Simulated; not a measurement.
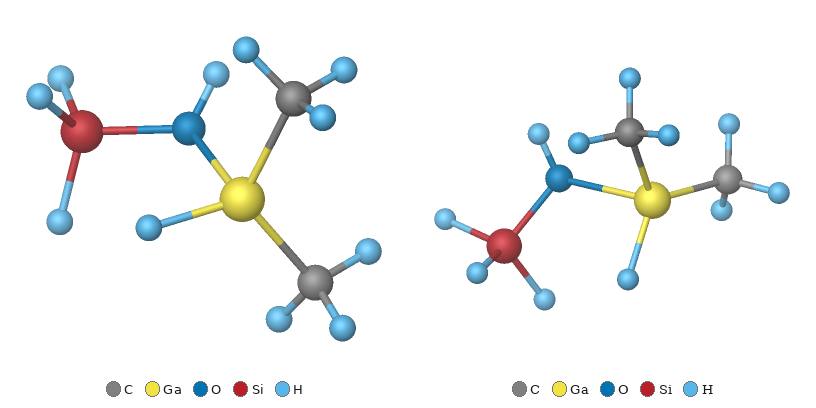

Both panels show the same species.

Computed geometry: PBE0-D4/def2-TZVP optimisation.

What does the picture show?

Formula C₂H₁₁GaOSi. SMILES: `[CH3][GaH-]([CH3])[OH+][SiH3]`. Among its groups: Si–H bond, Si–O bond. The point group is C1. Coordination, clear cases only: 2 C tetrahedral; 1 Si tetrahedral.

More results for the same structure follow; atom numbers are the same in all pictures, views and colours differ.

### Shape

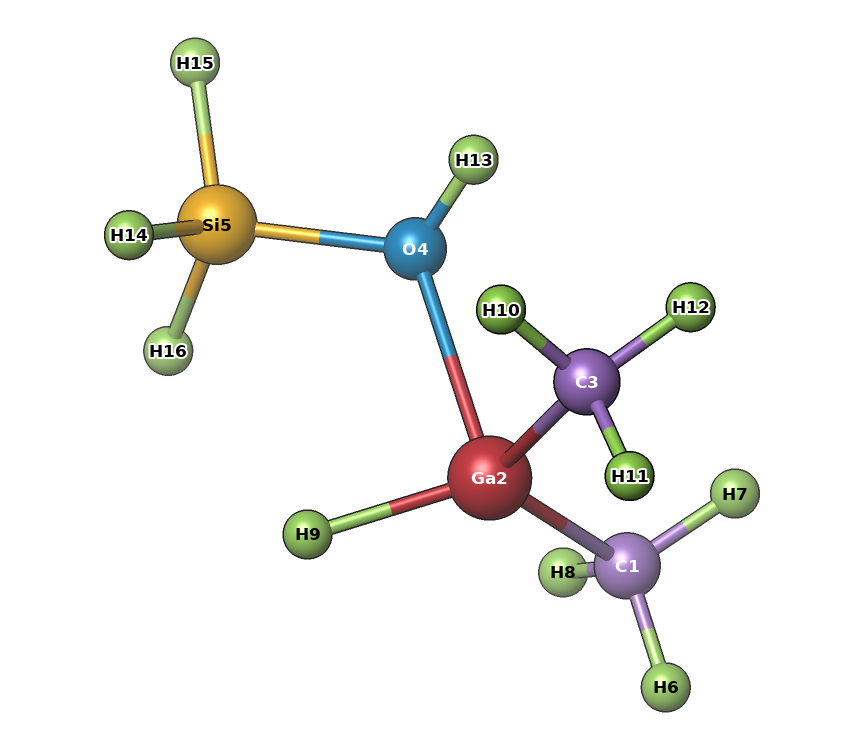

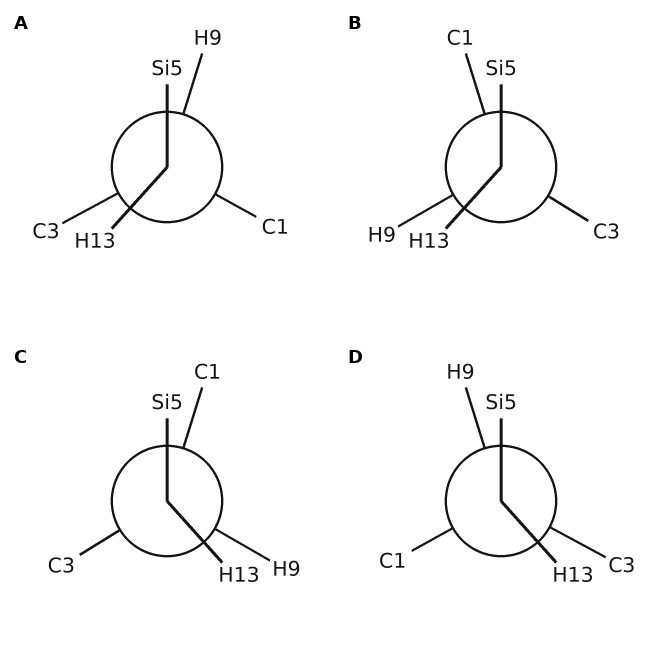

Distant atoms are faded towards the background colour. Bonds that would overlap in a projection are set slightly apart.

Which Newman projection shows the view along O4–Ga2, with O4 in front?

A. The torsion angle Si5–O4–Ga2–C1 is 119°, anticlinal.

### Dipole moment

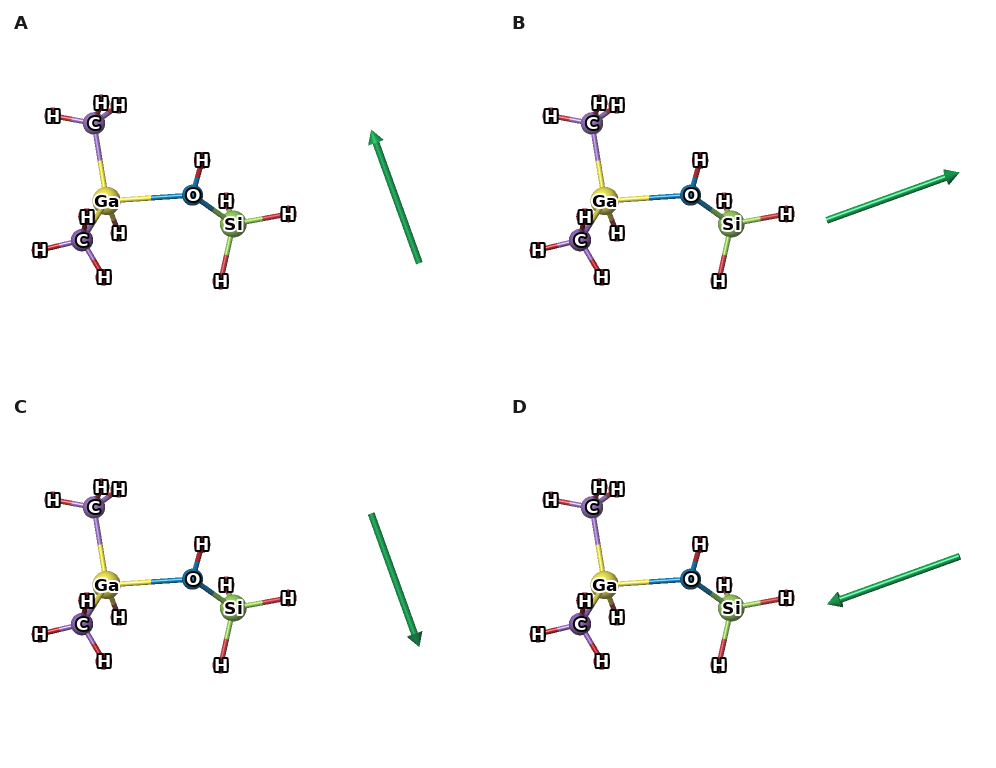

The same molecule four times, each with an arrow. Method: RKS PBE0-D4/def2-TZVP.

Which arrow points along the dipole moment, from the negative to the positive end?

B. The dipole moment is 2.96 D.

### Charges

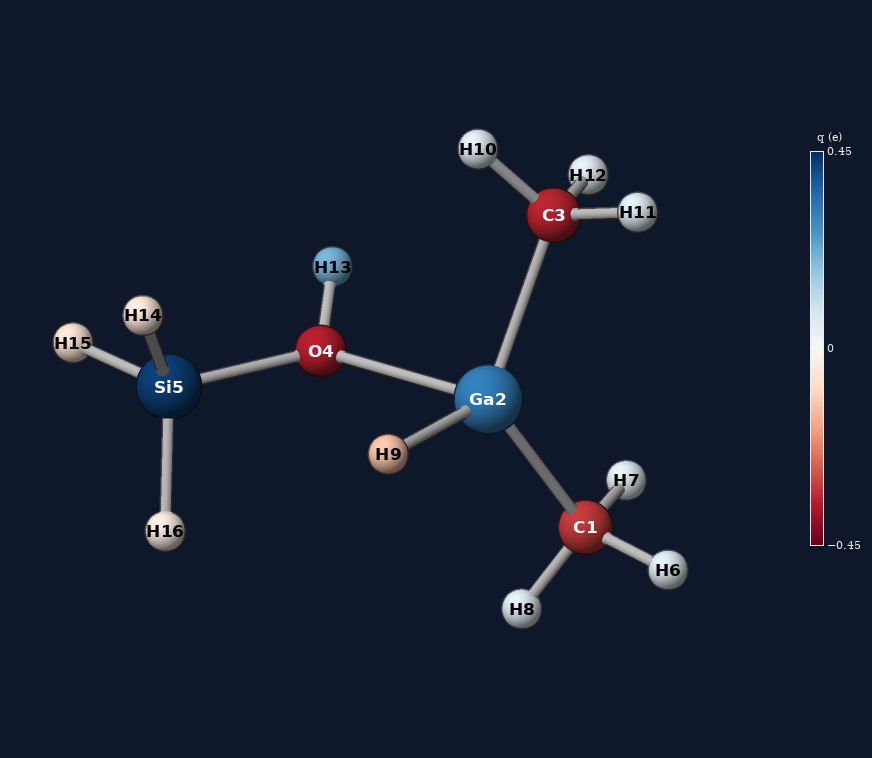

Atoms are coloured by their Mulliken charges. Level of theory: RKS r2SCAN-D4/def2-TZVPP.

List the Mulliken charges.

```tsv
atom	value (e)
C1	−0.32
Ga2	0.31
C3	−0.34
O4	−0.35
Si5	0.42
H6	0.06
H7	0.05
H8	0.06
H9	−0.13
H10	0.06
H11	0.06
H12	0.05
H13	0.21
H14	−0.05
H15	−0.06
H16	−0.04
```

### Vibrations

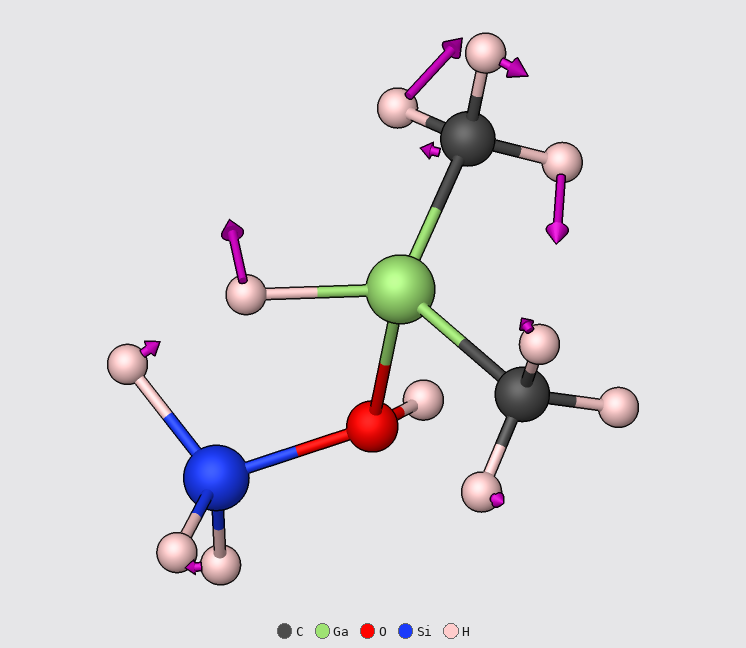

The arrows show one normal mode. Harmonic vibrations computed with RKS PBE0-D4/def2-TZVP at a stationary point of the same level.

Describe the motion.

Mostly Ga–C–H bending.

Estimate its harmonic wavenumber.

761 cm⁻¹; it is mode 19 of 42 counted from the lowest.

Mulliken values depend strongly on the basis set and can even reverse the polarity of a bond.

Wall times with 16 atoms in the input: r2SCAN-D4/def2-TZVPP single point, 15 s; PBE0-D4/def2-TZVP relaxation, 95 s; PBE0-D4/def2-TZVP vibrational analysis, 11 min. They ran on 4 threads of Arm Neoverse N1. Launch command: `dft run in.yaml --threads 4 --pin off --events-out ev --progress --plain --max-ram 11315MiB`. The times give a sense of scale, and aren't a controlled comparison. The hosts were shared, and the program was a development build.
